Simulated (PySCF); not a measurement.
```yaml
atoms:
  - { symbol: C, position_ang: [-3.0750, 0.4600, 0.0018] }
  - { symbol: C, position_ang: [-1.9679, -0.5526, 0.1015] }
  - { symbol: O, position_ang: [-2.1266, -1.7335, 0.2568] }
  - { symbol: O, position_ang: [-0.7661, -0.0030, -0.0002] }
  - { symbol: Si, position_ang: [0.6221, -0.8985, 0.0747] }
  - { symbol: O, position_ang: [1.7282, 0.2532, -0.1007] }
  - { symbol: Si, position_ang: [3.2503, 0.8054, -0.2114] }
  - { symbol: H, position_ang: [-4.0385, -0.0321, 0.0914] }
  - { symbol: H, position_ang: [-2.9568, 1.1979, 0.7920] }
  - { symbol: H, position_ang: [-3.0035, 0.9754, -0.9533] }
  - { symbol: H, position_ang: [0.6799, -1.8109, -1.0557] }
  - { symbol: H, position_ang: [0.7468, -1.5030, 1.3909] }
  - { symbol: H, position_ang: [3.8747, 0.1512, -1.3596] }
  - { symbol: H, position_ang: [3.9374, 0.4538, 1.0297] }
  - { symbol: H, position_ang: [3.0906, 2.2446, -0.3891] }
```

Geometry: GFN2-xTB.

Theory: PBE0/pcSseg-1, SCF density, gas phase, non-relativistic in PySCF 2.14.0.

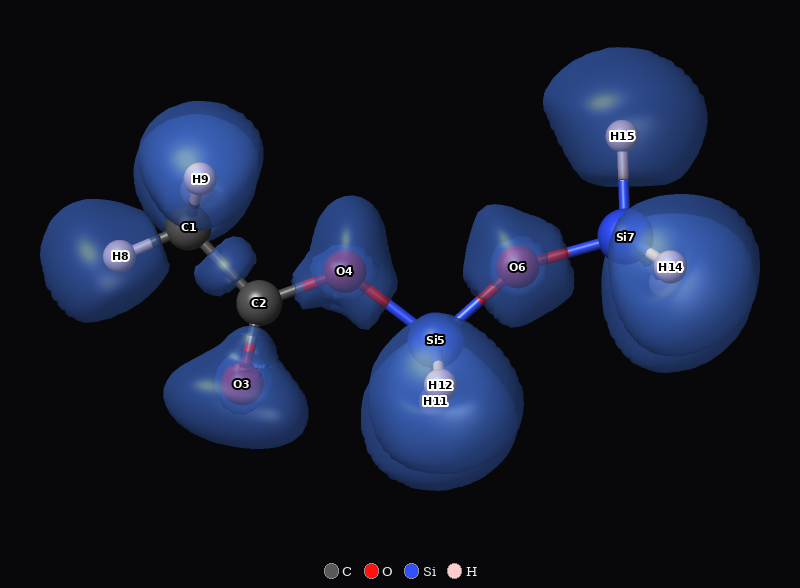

C2H8O3Si2 (SMILES CC(=O)O[SiH2]O[SiH3]). Isosurface of the ELF at 0.75 (blue), seen across its widest extent. Core shells and regions of very low density are left out.

> Where are the electrons localised?

At this value the surface marks out one region between bonded C–C atoms (shared pairs), eight regions around hydrogen nuclei and three regions on O in which the atom's valence shell and bonds are merged.

Values along some short contacts:
C–O (1.20 Å): the ELF peaks at about 0.85 between the atoms; a short, multiple covalent bond. C–C (1.50 Å): the ELF peaks at about 0.95 between the atoms, as expected for a shared electron pair.

Run time: a run of the PBE0/pcSseg-1 NMR shielding calculation behind this (15 atoms in its input) took 40 s of wall time on one thread of Intel Xeon Platinum 8259CL, with a peak memory of 0.75 GiB. The host was shared with other jobs.
